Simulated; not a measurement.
# A field across BaZrO₃ (001), BaO faces, 5 units

BaZrO₃ (001), BaO faces, 5 units in a weak electric field along the normal (PBE in the unnamed code), with the atoms held in place. The curve is the change of the local field over that of the applied one, averaged over planes and then over 4.2 Å along z; ticks mark the 11 atomic layers.

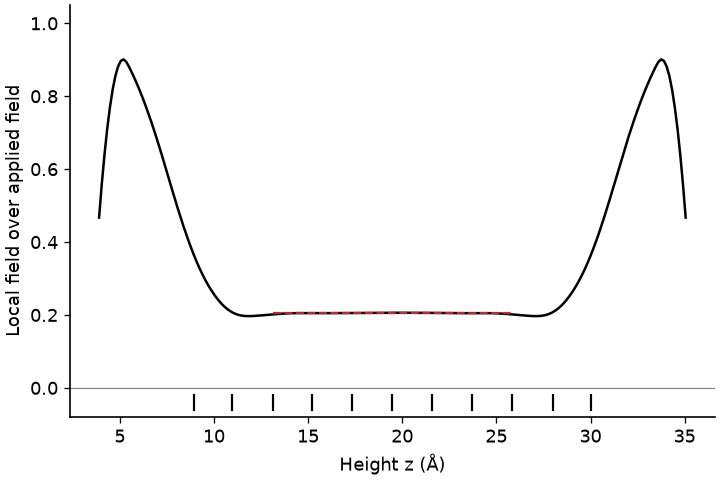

In the middle it averages 0.20 of the applied field (dashed), whose inverse, about 4.9, is a rough figure for the permittivity of the interior across the layers, from the electrons alone since the atoms are held.

Values given without a source come from calculations.

Measured cost of this study's runs, whether or not they are used above (unnamed code, SCF, PBE, Ba6Zr5O16, 27 atoms, k-mesh 6×6×1, cutoff 420 eV): 2 runs, 71 to 72 s each, on 4 threads of Arm Neoverse V1, shared host.
